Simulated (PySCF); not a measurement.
# CH6NOSb, SMILES `NC=O.[SbH3]`: electronic structure

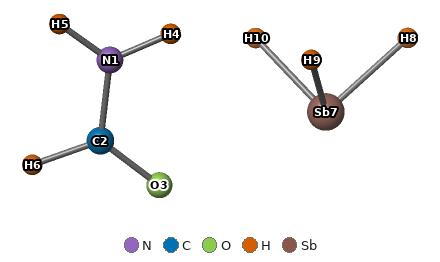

The molecule, with its atoms numbered as below. The pair's geometry is semi-empirical, so its contact may be too short or too long.

Cartesian coordinates (Å):

```
N1      -2.5908    0.9559    0.0328
C2      -2.5981   -0.3755   -0.0611
O3      -1.6258   -1.0794    0.0785
H4      -1.7022    1.4042    0.2113
H5      -3.4107    1.5176   -0.1094
H6      -3.5966   -0.7967   -0.2738
Sb7      1.0288   -0.0182    0.0037
H8       2.3458    1.0618   -0.1942
H9       0.3230    1.1763    1.0087
H10      0.3003    0.7615   -1.3200
```

Part 1: Bonding charge

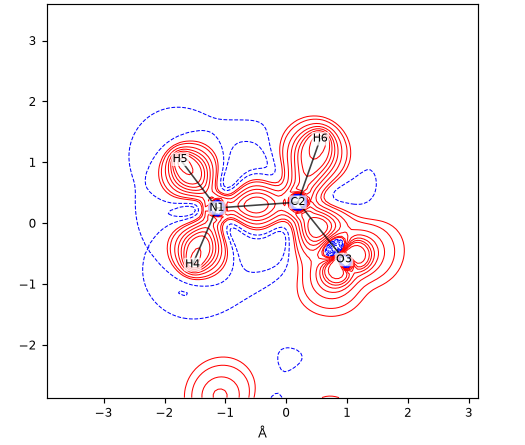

Deformation density (molecule less spherical, spin-averaged free atoms) in the plane of N1, C2, O3, H4, H5 and H6; contours at ±0.05 to ±0.8 e/Å³; solid red lines: gain, dashed blue lines: loss.

Method: CAM-B3LYP/def2-SVPD; geometry: GFN2-xTB; program: PySCF. Core potentials replace the inner electrons of Sb; spin–orbit coupling isn't included.

Q: Describe the bonding that the map shows.

A: C2–H6: +0.77 e/Å³ at the bond critical point (bond length 1.10 Å). C2–O3: +0.67 e/Å³ at the bond critical point (bond length 1.21 Å). N1–C2: +0.48 e/Å³ at the bond critical point (bond length 1.33 Å). In all, 2.2 electrons gather in the regions of gain relative to the promolecule.

Part 2: Bond critical points

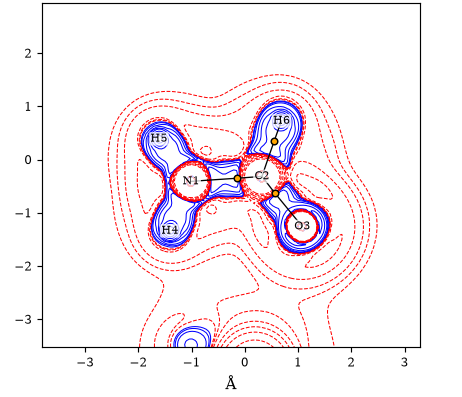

Negative Laplacian of the density (−∇²ρ) in the plane of N1, C2, O3, H4, H5 and H6 (solid blue lines positive, dashed red lines negative, contours at ±0.02 to ±8 a.u.), with bond paths and bond critical points (dots).

Q: At which bond critical points in this plane is charge locally concentrated, and at which depleted?

A: Concentrated (∇²ρ < 0): N1–C2 (−1.01 a.u.); C2–H6 (−1.10 a.u.). Depleted (∇²ρ > 0): C2–O3 (+0.10 a.u., H = −0.750). A positive Laplacian with clearly negative H marks a strongly polar covalent bond, whose critical point lies close to the core of the less electronegative atom.

Q: Where along C2–O3 does the critical point lie?

A: 0.40 Å from C2 and 0.81 Å from O3.

Part 3: Electrostatic potential

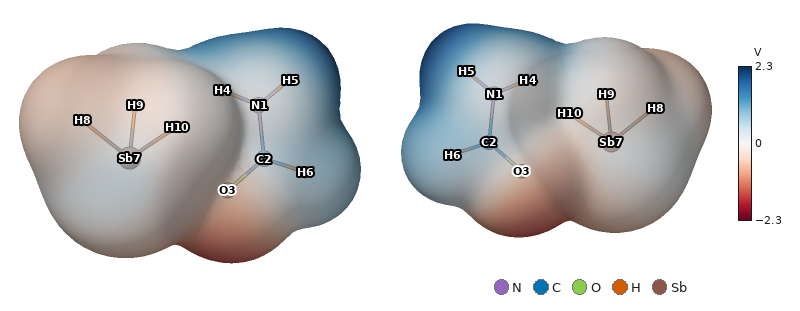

Electrostatic potential on the surface of electron density 0.001 a.u. (back view left, front view right).

Q: Where are the extremes of the potential on the surface?

A: Highest: 2.23 V, 1.2 Å from H5. Further maxima include 0.49 V, off the Sb7–H10 bond (2.2 to 2.3 Å from its atoms); 0.45 V, near Sb7 (2.24 Å), H8 (2.28 Å) and H9 (2.36 Å). Lowest: −1.55 V, 1.8 Å from O3. Further minima include −0.54 V, 1.6 Å from H8. The surface is sampled at points, so like sites can differ by a few per cent and only the strongest of them is named.

Q: What volume does the surface enclose, and what is the dipole moment?

A: About 130 Å³; the dipole moment is 3.9 D.

Part 4: Binding density

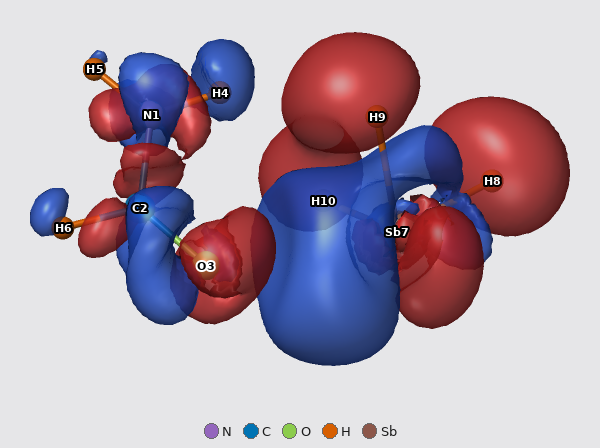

Density of the complex less the densities of the two fragments at the same geometry, ±0.003 e/Å³ (red: gain, blue: loss). Fragment A: H3CNO (atoms 1–6); fragment B: SbH3.

Level of theory: CAM-B3LYP/def2-SVPD (PySCF), at a geometry from GFN2-xTB. Core potentials replace the inner electrons of Sb; spin–orbit coupling isn't included.

Q: How is the density rearranged on binding?

A: Hirshfeld charges show 0.027 e passing from A to B. By Hirshfeld charges, electrons gather most on H8 (−0.035 e) and leave Sb7 most (+0.045 e); 0.15 e is displaced in all, which induces a dipole of 1.27 D.

Q: What is the interaction energy, and which contacts carry it?

A: The counterpoise-corrected interaction energy of the frozen fragments is −1.1 kcal/mol without dispersion correction and −3.0 kcal/mol with D3(BJ). The pair geometry is semi-empirical, not a minimum at this level. Contacts: O3···Sb7, 2.86 Å, ρ = 0.020 a.u.; H4···H9, H···H contact, 2.19 Å, ρ = 0.009 a.u. The pose is a local one from a semi-empirical search, not shown to be the most stable.

Cost: of two timed runs behind this (inputs of 10 atoms), the shorter needed 13 s of wall time and the longer 28 s, on one thread of Intel Xeon 6975P-C (Granite Rapids). The hosts were shared with other jobs, which can slow a run.
